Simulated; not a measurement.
**CeO2 [001], fluorite: pulling along c**

The c axis is held at a set length while the cell relaxes sideways. How do the lateral strain and the stress follow? The strained cell has c along the load; unstrained it is a = 3.8174 Å, b = 3.8174 Å, c = 5.3986 Å, α = 90.00°, β = 90.00°, γ = 90.00°, with 6 atoms.

Calculated with an electronic-structure code, PBEsol, PAW files of the set soft_1, cutoff 600 eV, Fermi–Dirac smearing 0.02 eV, k-mesh 7×7×5, no spin polarisation, no spin-orbit coupling.

Relaxed positions at 0 %:

```
atom       x       y       z
  Ce  0.0000  0.0000  0.0000
  Ce  0.5000  0.5000  0.5000
   O  0.5000  0.0000  0.2500
   O  0.5000  0.0000  0.7500
   O  0.0000  0.5000  0.7500
   O  0.0000  0.5000  0.2500
```

| ε_c (%) | a (Å) | c (Å) | ε_a (%) | σ (GPa, tension positive) |
| --- | --- | --- | --- | --- |
| −3 | 3.8452 | 5.2366 | 0.730 | −9.45 |
| −2 | 3.8357 | 5.2906 | 0.479 | −6.23 |
| −1 | 3.8264 | 5.3446 | 0.235 | −3.08 |
| 0 | 3.8174 | 5.3986 | 0.000 | 0.01 |
| 2 | 3.7999 | 5.5065 | −0.457 | 6.01 |
| 3 | 3.7916 | 5.5605 | −0.675 | 8.92 |

**Question.** Fit both responses and give the free strain and the stress at +1 %, a row left out above.

Least squares with y = y0 + y1 ε + y2 ε² (ε in %) gives ε_a = −0.001 + (−0.2341) ε + (0.0032) ε² and σ = 0.01 + (3.061) ε + (−0.031) ε² GPa. The linear terms put the ratio of free to applied strain at −0.234 and the Young modulus at 306 GPa.

At +1 % the free strain comes out as −0.232 %. The run itself gives −0.233 %, so the estimate misses by 0.001 %, a rounding's worth.

The stress comes out as 3.04 GPa. The run itself gives 3.03 GPa, so the estimate misses by 0.01 GPa, a rounding's worth.

Along a cube axis ν = C12/(C11 + C12) and Y = (C11 − C12)(C11 + 2C12)/(C11 + C12), so C11 = Y(1 − ν)/[(1 + ν)(1 − 2ν)] = 357 GPa and C12 = 109 GPa.

The negative ε² term means that the crystal stiffens in compression and softens in tension.

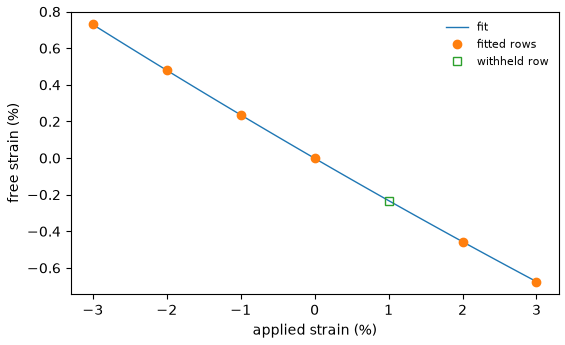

The fitted law, the rows behind it and the withheld row.

Wall times in the study that this comes from, which may hold more runs than are used here (PBEsol, CeO2, cutoff 600 eV), all on 4 threads of Intel Xeon Platinum 8581C at 2.10GHz (Emerald Rapids), shared host:

| run | atoms | k-mesh | runs | wall time |
| --- | --- | --- | --- | --- |
| cell relaxation | 3 | 9×9×9 | 1 | 3.1 s |
| cell relaxation and bands | 6 | 7×7×5 | 7 | 6.6 to 11 s each |

[Logs are printed without paths, hosts, clocks, repeated set-up lines and the standing remarks that a program may print on its own settings, such as how far it seeks lower states.]
